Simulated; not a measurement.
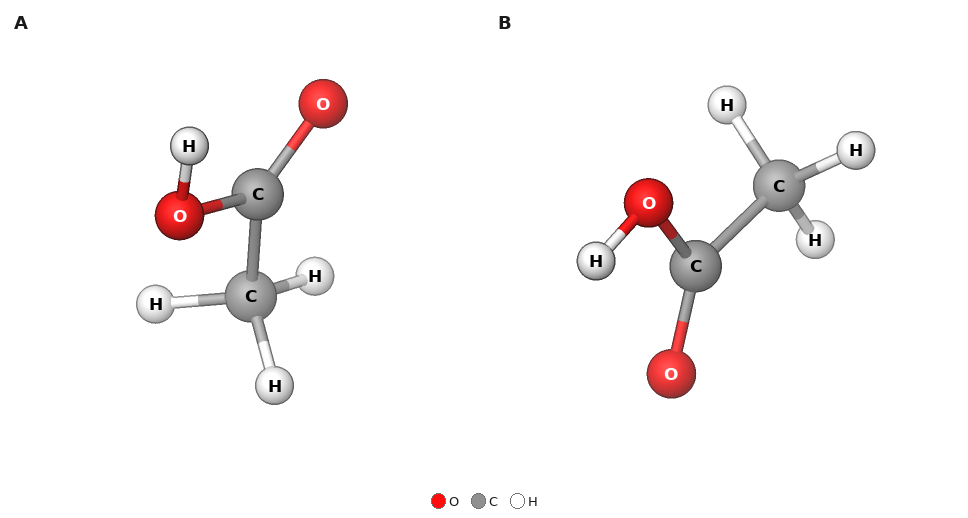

Depth is shown by fading: the farther an atom, the more it takes the colour of the background. Computed geometry: PBE0-D4/def2-TZVP optimisation.

> How are A and B related: the same structure turned, mirror images, conformers, diastereomers or constitutional isomers?

They are the same structure, C2H4O2, seen from two directions. With point group Cs it is achiral, so its mirror image would be the same too.

The PBE0-D4/def2-TZVP relaxation behind this (8 atoms in its input) took 9.5 s (wall time) on 4 threads of Arm Neoverse V1. The host was shared, and the program was a development build.
